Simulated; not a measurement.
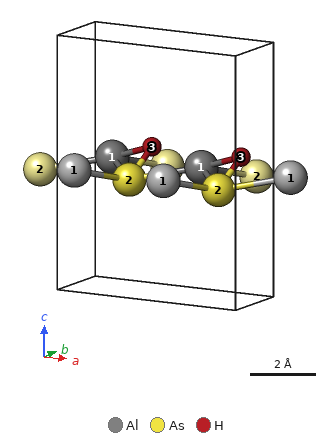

*The starting structure (ball-and-stick view of the 2 × 1 repeat of the cell, with the vacuum cut short, seen slightly off an axis; neighbours outside the cell are drawn fainter; atoms are numbered from 1 in the order of the input). An atom can appear more than once, as a periodic image.*

## Geometry relaxation of AlAsH

The run: geometry relaxation of AlAsH (slab, 3 atoms in the cell). Method and program: DFT PBE+D3(BJ), scalar-relativistic, plane waves, PAW.

The input holds or restrains some coordinates. Forces given for the steps count only the free coordinates.

Input file:
```yaml
crystal:
  lattice:
    - [4.0383475519, 0.0, 0.0]
    - [-2.019173776, 3.4973115693, 0.0]
    - [0.0, 0.0, 15.9596778657]
  atoms:
    - { symbol: Al, position: [0.3333333333, 0.6666666667, 0.2794340778] }
    - { symbol: As, position: [0.6666666667, 0.3333333333, 0.2506316251] }
    - { symbol: H, position: [0.7777777778, 0.6666666667, 0.3082567146], spin: 1.0 }
basis:
  ecutwfc: 420
kpoints:
  mp_grid: { grid: [9, 9, 1] }
hamiltonian:
  xc: pbe
  dispersion: d3bj
scf:
  occupations: { method: gaussian, width: 0.05 }
output:
  forces: true
  eigenvalues: true
  populations: true
magnetization:
  spin_polarized: true
relax:
  adjacent_minimum: "off"
  f_tol: 0.025
  max_steps: 30
  constraints: [{ sites: [] }, { sites: [2], fix: xy }]
efield:
  axis: 3
  dipole_correction: true
  ramp_width: 0.04
```

Launched with:
```bash
dft run input.yaml --threads 1 --pin off --max-ram 3072MiB --backend cpu --events-out ev --progress --plain --runs-dir out
```

The program's output:
```
Error: invalid value for `relax.constraints`: `sites: []` names no atom of the resolved cell
```

Outcome:

| quantity | value |
| --- | --- |
| outcome | refused by the program |
| hardware | 1 thread of Intel Xeon (Granite Rapids), 32 GiB of memory available, shared host |

The program refused the input: “invalid value for `relax.constraints`: `sites: []` names no atom of the resolved cell”

Timing: the PBE+D3(BJ) relaxation behind this (3 atoms in its input) lasted 0.06 s of wall time on one thread of Intel Xeon 6975P-C (Granite Rapids). The machine was shared with other jobs. The program was a development build.
